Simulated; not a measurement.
Single-point calculation of ScAl₃P₂

ScAl₃P₂ (P4mm, 6 atoms in the cell), computed with DFT PBE, scalar-relativistic, plane waves, PAW, spin-polarised.

The structure was made by a generator, so it may or may not be a known phase. Figures and captions count atoms from 1; the log counts them from 0 in places.

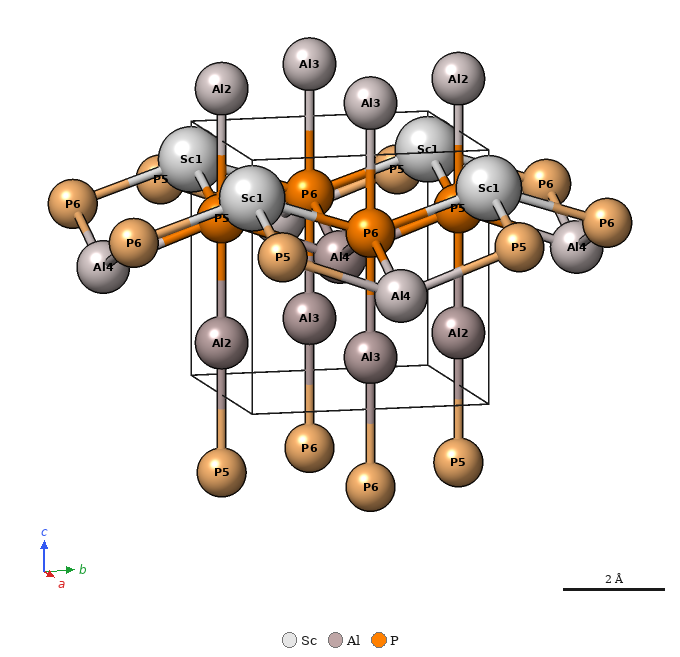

The structure (ball-and-stick view of the cell of the calculation, seen slightly off an axis; neighbours outside the cell are drawn fainter; atoms are numbered from 1 in the order of the input). An atom can appear more than once, as a periodic image. Near neighbours in the periodic cell (some may lie outside the picture): Sc has 4 P at 2.55 Å; Al has 2 P at 2.50 to 2.60 Å; Al has 4 P at 2.57 Å; P has 4 Al at 2.50 to 2.60 Å and 2 Sc at 2.55 Å.

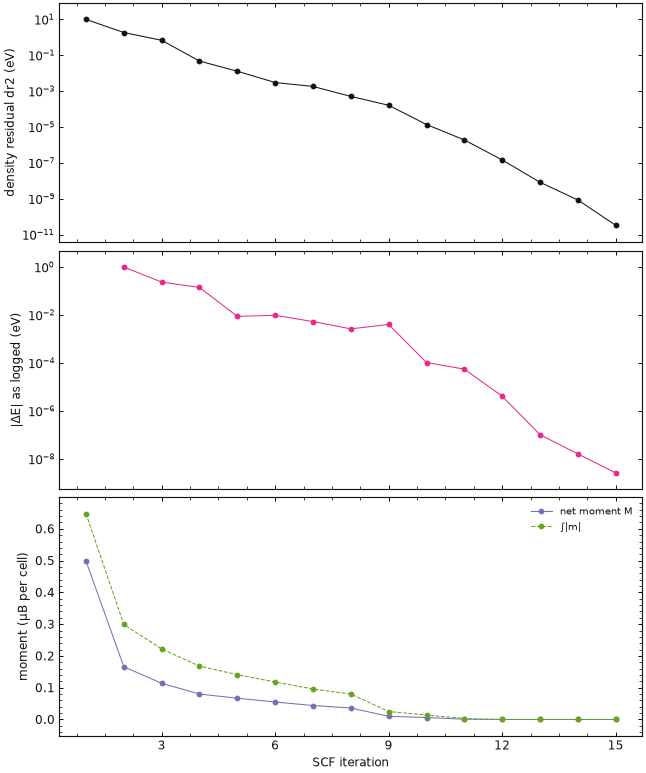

Convergence of the self-consistent field: density residual dr2, size of the energy change and magnetic moment against the SCF iteration. The residual falls at every step. The net moment goes from 0.5 to 0.0 μB per cell, and ∫|m| falls to zero.

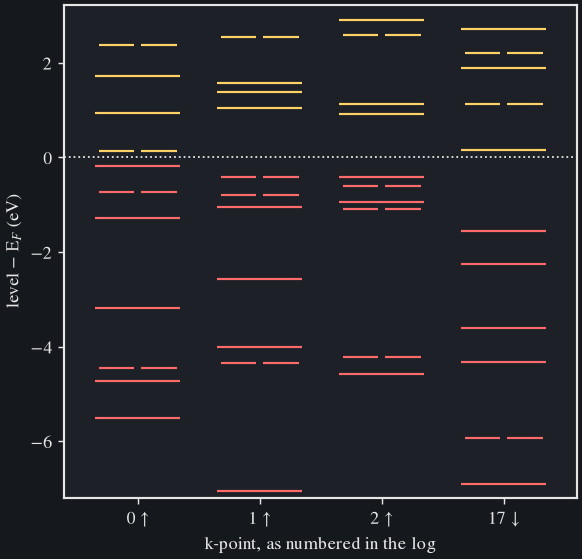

Kohn–Sham levels near the Fermi level (dotted) at the few k-points that the log prints; levels within 0.02 eV of each other stand side by side. The system is metallic on the full mesh.

The input and output of the run follow.

**The input**
```yaml
crystal:
  lattice:
    - [4.842225985, 0.0, 0.0]
    - [0.0, 4.842225985, 0.0]
    - [0.0, 0.0, 5.1022951303]
  atoms:
    - { symbol: Sc, position: [0.0, 0.0, 0.8495844677], spin: 1.0 }
    - { symbol: Al, position: [0.5, 0.0, 0.2043311176] }
    - { symbol: Al, position: [0.0, 0.5, 0.2043311176] }
    - { symbol: Al, position: [0.5, 0.5, 0.5224006583] }
    - { symbol: P, position: [0.5, 0.0, 0.6940450544] }
    - { symbol: P, position: [0.0, 0.5, 0.6940450544] }
basis:
  ecutwfc: 420
kpoints:
  mp_grid: { grid: [4, 4, 4] }
hamiltonian:
  xc: pbe
scf:
  occupations: { method: gaussian, width: 0.1 }
  lower_state_search: "off"
output:
  forces: true
  stress: true
  eigenvalues: true
  populations: true
magnetization:
  spin_polarized: true
```

Command:
```bash
dft run input.yaml --threads 1 --pin off --max-ram 2560MiB --backend cpu --events-out ev --progress --plain --runs-dir out
```

**What the program printed**
```
Engine: dft, x86_64-unknown-linux-gnu
Pseudopotentials: kind: paw
Pseudopotential: Sc, paw, valence charge 11, recommended cutoff 420 eV (normal), Sc.paw
Pseudopotential: Al, paw, valence charge 3, recommended cutoff 420 eV (normal), Al.paw
Pseudopotential: P, paw, valence charge 5, recommended cutoff 420 eV (normal), P.paw
Functional definition: PBE
  parameter kappa = 0.804
  parameter beta = 0.06672455060314922
  exchange = pbe_x(kappa = kappa, mu = beta*pi^2/3)
  correlation = pbe_c(beta = beta)
Crystal: 6 atoms, lattice volume = 119.634 Å³
Basis set: ecut = 420 eV, 2325 PW (Γ), exchange–correlation on 72×72×72 points (8 copies of the dense FFT grid, shifted against one another)
Bands: 22, of which v1, the nominal top of the filled ones, is band 15 counted from 1 (14 counted from 0)
Symmetry: 8 space group operations
Space group: P4mm (ITA 99), of the structure as read, at distance tolerance 4.9e-5 Å
Magnetic group: BNS 99.163 (UNI 823), of the structure as read, at distance tolerance 4.9e-5 Å
k-points: 18 of 64 (time reversal used)
Non-local potential: Sc, projectors of the file, l = 0: 3, l = 1: 2, l = 2: 3, l = 3: 1
Non-local potential: Al, projectors of the file, l = 0: 2, l = 1: 2, l = 2: 1
Non-local potential: P, projectors of the file, l = 0: 2, l = 1: 2, l = 2: 2
PAW form: soft (Blöchl's): semilocal exchange-correlation on the pseudo side does not see the compensation charge
PAW one-centre angular grid: Sc, 590 points (default); XC on 64 Gauss nodes
PAW one-centre angular grid: Al, 110 points (default); XC on 64 Gauss nodes
PAW one-centre angular grid: P, 110 points (default); XC on 64 Gauss nodes
Initial density: superposition of atomic densities (chi_scale 0.1, normalization cell, long waves kept (reshape's long-wave potential 0.01 eV rms))
Starting moments: Σ|m| = 1 μB on 1 of 6 sites
Initial wavefunctions: pseudopotential atomic-orbital guess
Functional: x = pbe(κ = 0.804, μ = 0.2195149727645171), c = pbe(β = 0.06672455060314922)
SCF iter   1: F=—  HF=-5262.356616 eV  |F-HF|=—  |Δ(HF+E_count)|=         —  Δρ=3.91e-2 (↑1.90e-2 ↓3.91e-2)  dr2=1.00e1  dr2_m=2.12e-1  M=0.499 μB ∫|m|=0.648 μB  β_m=0.30  ethr=3.10e-3  ⟨swp⟩=7.4  Hψ=4632  notcnv=0
preconditioner: auto → Kerker (q_TF=auto, 2.167 Å⁻¹)  [metal: Δε(μ)=0.041 eV  Ē_g=6.371 eV  σ=0.100 eV  W_gap=0.22  n_scr=18 (ndim 8)  ℏωp=15.9 eV  f_vac=0.000  D(μ)=3.41/eV (n_scr^D=26)]
spin=Collinear: Kerker preconditioning applied to the charge; magnetization (m = ρ↑ − ρ↓) channel mixes plain (no charge-response kernel on spin).
SCF iter   2: F=—  HF=-5261.364455 eV  |F-HF|=—  |Δ(HF+E_count)|=   9.92e-1  Δρ=2.15e-2 (↑1.82e-2 ↓2.15e-2)  dr2=1.85e0  dr2_m=2.60e-1  M=0.166 μB ∫|m|=0.299 μB  β_m=0.30  ethr=3.10e-3  ⟨swp⟩=3.6  Hψ=1926  notcnv=0  defer=47
SCF iter   3: F=—  HF=-5261.130653 eV  |F-HF|=—  |Δ(HF+E_count)|=   2.34e-1  Δρ=1.47e-2 (↑1.47e-2 ↓1.43e-2)  dr2=6.81e-1  dr2_m=1.54e-1  M=0.114 μB ∫|m|=0.222 μB  β_m=0.30  ethr=3.10e-3  ⟨swp⟩=2.3  Hψ=984  notcnv=0  defer=46
SCF iter   4: F=—  HF=-5260.990407 eV  |F-HF|=—  |Δ(HF+E_count)|=   1.40e-1  Δρ=1.05e-2 (↑1.05e-2 ↓8.12e-3)  dr2=4.74e-2  dr2_m=8.89e-2  M=0.080 μB ∫|m|=0.168 μB  β_m=0.30  ethr=2.27e-3  ⟨swp⟩=2.6  Hψ=1494  notcnv=0  defer=50
SCF iter   5: F=—  HF=-5260.999120 eV  |F-HF|=—  |Δ(HF+E_count)|=   8.71e-3  Δρ=6.87e-3 (↑6.87e-3 ↓6.63e-3)  dr2=1.28e-2  dr2_m=4.80e-2  M=0.067 μB ∫|m|=0.141 μB  β_m=0.30  ethr=1.58e-4  ⟨swp⟩=2.4  Hψ=1219  notcnv=0  defer=52
SCF iter   6: F=—  HF=-5261.008801 eV  |F-HF|=—  |Δ(HF+E_count)|=   9.68e-3  Δρ=5.42e-3 (↑4.41e-3 ↓5.42e-3)  dr2=3.01e-3  dr2_m=2.62e-2  M=0.055 μB ∫|m|=0.118 μB  β_m=0.30  ethr=4.28e-5  ⟨swp⟩=2.5  Hψ=1258  notcnv=0  defer=52
SCF iter   7: F=—  HF=-5261.014101 eV  |F-HF|=—  |Δ(HF+E_count)|=   5.30e-3  Δρ=4.09e-3 (↑4.09e-3 ↓3.27e-3)  dr2=1.82e-3  dr2_m=1.48e-2  M=0.044 μB ∫|m|=0.096 μB  β_m=0.30  ethr=1.00e-5  ⟨swp⟩=2.0  Hψ=1473  notcnv=0  defer=52
Mixer restart at iter 7: flushing history
spin-set hold released at iteration 7 (site moments contracting): the magnetisation degrees of freedom join the quasi-Newton model from the next iteration; the mixer history was flushed
SCF iter   8: F=—  HF=-5261.016731 eV  |F-HF|=—  |Δ(HF+E_count)|=   2.63e-3  Δρ=2.92e-3 (↑2.92e-3 ↓2.57e-3)  dr2=5.05e-4  dr2_m=8.21e-3  M=0.036 μB ∫|m|=0.080 μB  β_m=0.65  ethr=6.08e-6  ⟨swp⟩=1.8  Hψ=940  notcnv=0  defer=52
SCF iter   9: F=—  HF=-5261.020744 eV  |F-HF|=—  |Δ(HF+E_count)|=   4.01e-3  Δρ=3.85e-4 (↑3.85e-4 ↓1.78e-4)  dr2=1.62e-4  dr2_m=7.79e-5  M=0.010 μB ∫|m|=0.025 μB  β_m=0.63  ethr=1.68e-6  ⟨swp⟩=2.0  Hψ=1213  notcnv=0  defer=52
SCF iter  10: F=—  HF=-5261.020848 eV  |F-HF|=—  |Δ(HF+E_count)|=   1.04e-4  Δρ=1.09e-4 (↑1.05e-4 ↓1.09e-4)  dr2=1.37e-5  dr2_m=1.13e-5  M=0.006 μB ∫|m|=0.014 μB  β_m=0.82  ethr=5.41e-7  ⟨swp⟩=2.7  Hψ=1241  notcnv=0  defer=52
SCF iter  11: F=—  HF=-5261.020903 eV  |F-HF|=—  |Δ(HF+E_count)|=   5.51e-5  Δρ=2.50e-5 (↑2.47e-5 ↓2.50e-5)  dr2=1.89e-6  dr2_m=5.00e-7  M=0.001 μB ∫|m|=0.003 μB  β_m=0.91  ethr=4.57e-8  ⟨swp⟩=2.1  Hψ=1323  notcnv=0  defer=53
SCF iter  12: F=—  HF=-5261.020907 eV  |F-HF|=—  |Δ(HF+E_count)|=   4.12e-6  Δρ=5.56e-6 (↑5.56e-6 ↓4.93e-6)  dr2=1.45e-7  dr2_m=1.83e-8  M=-0.000 μB ∫|m|=0.000 μB  β_m=0.95  ethr=6.31e-9  ⟨swp⟩=2.5  Hψ=1359  notcnv=0  defer=53
iter 13 did not close the SCF: its close was put off for a magnetic moment that had not settled (scf_convergence_deferred on its scf_iter line)
SCF iter  13: F=-5261.020907 eV  HF=-5261.020907 eV  |F-HF|=8.90e-9  |Δ(HF+E_count)|=   1.02e-7  Δρ=1.88e-6 (↑1.88e-6 ↓1.81e-6)  dr2=8.23e-9  dr2_m=2.95e-9  M=-0.000 μB ∫|m|=0.000 μB  β_m=0.98  ethr=3.33e-10  ⟨swp⟩=12.3  Hψ=4378  notcnv=0
iter 14 did not close the SCF: its close was put off for a magnetic moment that had not settled (scf_convergence_deferred on its scf_iter line)
SCF iter  14: F=-5261.020907 eV  HF=-5261.020907 eV  |F-HF|=1.32e-9  |Δ(HF+E_count)|=   1.62e-8  Δρ=6.56e-7 (↑6.49e-7 ↓6.56e-7)  dr2=8.47e-10  dr2_m=3.91e-10  M=-0.000 μB ∫|m|=0.000 μB  β_m=0.99  ethr=2.74e-11  ⟨swp⟩=1.7  Hψ=2187  notcnv=0
SCF iter  15: F=-5261.020907 eV  HF=-5261.020907 eV  |F-HF|=2.91e-11  |Δ(HF+E_count)|=   2.61e-9  Δρ=1.09e-7 (↑9.94e-8 ↓1.09e-7)  dr2=3.29e-11  dr2_m=8.93e-12  M=-0.000 μB ∫|m|=0.000 μB  ethr=2.82e-12  ⟨swp⟩=1.0  Hψ=2326  notcnv=0
WARN: the starting moments were not kept: the SCF closed with an absolute magnetisation of 8.4e-6 μB, where they sum to 1 μB in size (1 site). That is at most 0.1 of that sum. Measured as dr2_m measures the in/out step, that magnetisation stands 2.7e-12 eV from none, at or under the dr2_threshold of 1.0e-7 eV: it is no larger than a step whose dr2_m would equal this threshold. The system may hold no moment; this SCF shows only that its start led to no more than that. To try another start: raise the starting moments (crystal.atoms[].spin, magnetization.per_species, magnetization.initial_magnetization, or on a non-collinear deck that types none of these the spinor_matrix: blocks that start its atoms; where the total moment is fixed, keep their sum and leave initial_magnetization as it is; typed ones take the place of any that the run laid by itself, positive ones on a crystal's lanthanoids without a Hubbard term where scf.initial_density.shell_occupations: [] is typed) or, if the notice of its spin-set hold's release reads "site moments contracting" or "site moments show no strong build", lengthen the hold (scf.mixing.spin_hold: { on: { confirm: 4 } }). Each may lead to a state that holds a moment. A second SCF, from the converged charge density, with the starting moments and any scf.initial_density.shell_occupations laid on it anew, would have followed, and was not run: the deck does not ask for one (magnetization.retry_lost_moments is false, the default). To let it run, set magnetization.retry_lost_moments: true and run the deck again, where that key's refused combinations let it; where memory then withholds it, that run's warning says so.
SCF 1 converged in 15 iterations: F = -5261.020907 eV  dr2 = 3.29e-11
  greatest PAW one-centre occupation: 0.998 electrons in one spin orbital (limit 2), on the Sc atom at site 0 (counted from 0), in its partial waves of l = 0
SCF converged after 15 iterations
Magnetization: -0.0000 μB (15.0000 up, 15.0000 down)
Absolute magnetization: 0.0000 μB (∫|ρ↑−ρ↓|, with the PAW one-centre terms)
Spin contamination: 0.0000 ħ² per cell (⟨S²⟩ above its minimum at these occupations)
Per-site moments (μB) at R_I (Å): [(-2.6931359963110006e-7, 1.0509931555347207), (-3.0019255087480237e-7, 1.0306993269270563), (-3.0019255090763114e-7, 1.0306993269270563), (-3.18837429850644e-7, 1.0620396603293216), (-1.073499308792566e-7, 1.0306993269270563), (-1.0734993095229298e-7, 1.0306993269270563)]
Free energy (F): -5261.020907 eV
Harris-Foulkes:  -5261.020907 eV  (|F-HF|=2.91e-11)
Internal energy: -5261.011638 eV  (E = F + TS)
E sigma→0 (E₀):  -5261.016272 eV
Entropy (-TS):   -0.009269 eV (-1.545 meV/atom)
Fermi energy:    7.041184 eV
--- Per-component energies (eV) ---
  E_band       = -152.866684
  E_kinetic    = 469.331176
  E_local      = -1354.642890  (includes V_loc(G=0)·N_el)
  E_nonlocal   = 181.298857
  E_hartree    = 514.911841
  E_xc         = -345.965806
  E_vxc        = -336.915239  (∫ρ·V_xc dr)
  E_paw        = -3495.821935  (= ΣΔE_a)
  E_vpaw       = -141.762259  (= ΣTr[D̂ρ^β])
  E_aug_tail   = 0.000011  (compensation charges beyond the density's cutoff)
  E_ewald      = -1230.122892
  E_smearing   = -0.009269  (= −TS)
  E_closure    = 0.000000  (closes the sum)
  Σ components = -5261.020907   (vs F -5261.020907, Δ=0.00e0)
--- Forces (eV/Å), atoms counted from 1 ---
  atom   1  Sc    -0.00000000     0.00000000     0.00052378
  atom   2  Al    -0.00000000     0.00000000    -0.00158738
  atom   3  Al     0.00000000     0.00000000    -0.00158738
  atom   4  Al    -0.00000000     0.00000000    -0.00220524
  atom   5  P      0.00000000     0.00000000     0.00242490
  atom   6  P      0.00000000     0.00000000     0.00242490
  max |Σ_I F_I| component: 6.40e-6 eV/Å
--- Stress (GPa, compression-positive) ---
        0.027950       0.000000       0.000000
        0.000000       0.027950       0.000000
        0.000000       0.000000       0.007162
  P = ⅓ Tr σ = 0.0210 GPa (0.210 kbar)
--- Band table (eV; the first three rows and the last of 36) ---
  k-point 0 ↑: bands = ["-42.0708", "-20.7944", "-20.7416", "-20.7416", "-4.9483", "-2.6875", "1.5418", "2.3242", "2.5889", "2.5889", "3.8628", "5.7492", "6.3092", "6.3092", "6.8495", "7.1703", "7.1703", "7.9879", "8.7593", "9.4250", "9.4250", "10.7968"]
  k-point 1 ↑: bands = ["-42.0708", "-20.7951", "-20.7415", "-20.7415", "-4.8096", "-2.6009", "-0.0038", "2.6974", "2.6974", "3.0348", "4.4695", "5.9880", "6.2518", "6.2518", "6.6225", "6.6225", "8.0756", "8.4273", "8.6107", "9.5779", "9.5779", "10.5132"]
  k-point 2 ↑: bands = ["-42.0708", "-20.7958", "-20.7415", "-20.7415", "-4.6475", "-2.5067", "-0.7615", "2.4665", "2.8231", "2.8231", "5.9547", "5.9547", "6.1036", "6.4387", "6.4387", "6.6367", "7.9575", "8.1721", "9.6379", "9.6379", "9.9364", "10.3107"]
  k-point 17 ↓: bands = ["-42.0705", "-20.7941", "-20.7510", "-20.7510", "-3.2782", "-3.2782", "0.1334", "1.1093", "1.1093", "2.7234", "3.4307", "4.7893", "5.4824", "7.1974", "8.1660", "8.1660", "8.9248", "9.2417", "9.2417", "9.7575", "11.4922", "11.4998"]
--- Löwdin populations: 6 sites ---
  site symbol       q [e]    m [muB]
     0     Sc     10.2893    -0.0000
     1     Al      3.0447    -0.0000
     2     Al      3.0447    -0.0000
     3     Al      2.7621    -0.0000
     4      P      5.3037     0.0000
     5      P      5.3037     0.0000
  spilling = 0.008389 (of n_electrons = 30.000000)
```

**File populations.tsv**
```
# site	symbol	l	j	q_up	q_dn
# orbitals = lowdin
# n_electrons = 30.000000
# spilling = 0.008389
0	Sc	0_3S	-	0.974229	0.974229
0	Sc	0_4S	-	0.215039	0.215039
0	Sc	1_3P	-	2.993758	2.993758
0	Sc	2_3D	-	0.961646	0.961647
1	Al	0_3S	-	0.540684	0.540685
1	Al	1_3P	-	0.981678	0.981678
2	Al	0_3S	-	0.540684	0.540685
2	Al	1_3P	-	0.981678	0.981678
3	Al	0_3S	-	0.452506	0.452507
3	Al	1_3P	-	0.928549	0.928549
4	P	0_3S	-	0.732618	0.732618
4	P	1_3P	-	1.919237	1.919237
5	P	0_3S	-	0.732618	0.732618
5	P	1_3P	-	1.919237	1.919237
```

**Summary**

| quantity | value |
| --- | --- |
| outcome | converged |
| space group (tolerance 0.01 Å) | P4mm (99) |
| electrons treated | 30 |
| free energy | −5261.0209 eV |
| Fermi energy | 7.041 eV |
| gap on the k-point mesh | none (metallic) |
| net moment of the cell | 0.00 μB |
| integrated absolute moment | 0.00 μB |
| pressure | 0.02 GPa |
| largest force (length of the vector) | 0.002 eV/Å |
| hardware | 1 thread of AMD EPYC (Zen 3), 189 GiB of memory available, shared host |
| wall time | 25 s |
| peak memory | 0.41 GiB |

The program warns: some starting moments were not kept.
